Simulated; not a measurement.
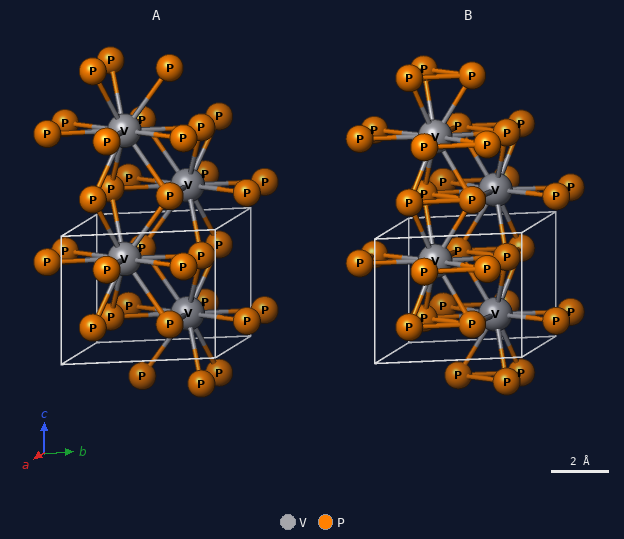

Two geometries of crystalline VP3 (built on the Ni3Sn (D0_19)_194 type) (coarse preliminary run), drawn at one scale. One is the start of a relaxation, the other its converged end. A ball-and-stick model of the cell of the calculation, repeated 1 × 1 × 2 with one cell outlined, seen slightly off an axis.

Level of theory: DFT PBE, scalar-relativistic, plane waves, PAW. Settings: plane-wave cutoff 420 eV; k-point mesh 6 × 6 × 4; occupations gaussian; smearing width 0.1 eV; collinear spin; cell and atoms relaxed; force threshold 0.04 eV/Å; at most 70 steps.

Question: Which one is relaxed?

Answer: Structure B is the relaxed one. Case: Ni3Sn (D0_19) type (P6_3/mmc, No. 194). The largest moves relative to the cell, 0.22 Å, are those of P atoms. V stays in place. Cell: a = b 5.734 → 5.469 Å (−4.6 %), c 4.602 → 4.469 Å (−2.9 %). Volume −11.7 %. Some distances before and after: P–P 2.861 → 2.341 Å, P–V 2.833 → 2.612 Å, P–V 2.867 → 2.744 Å. Bond angles that change, for instance: V–P–V 179.9° → 170.5°, V–P–V 108.7° → 117.7°, V–P–V 90.0° → 92.5°. The space group stays P6_3/mmc (No. 194). The energy falls by 246 meV per atom in 5 accepted moves (7 points after the start). The largest force component goes from 1 to 0.027 eV/Å. The pressure goes from −11.72 to −0.05 GPa. The line search rejected the trial step at point 2 of the run. At 1 point the geometry stayed and the basis and grid were re-selected for the new cell (energy shift of 0.3 meV per atom at most each time). The program noted that the starting moments weren't kept. The run may lie on a higher electronic state than the lowest, so the end point isn't shown to be the ground-state structure. The run took 5.2 min on 1 thread of Arm Neoverse V2, on a shared host, peak memory 0.76 GiB.
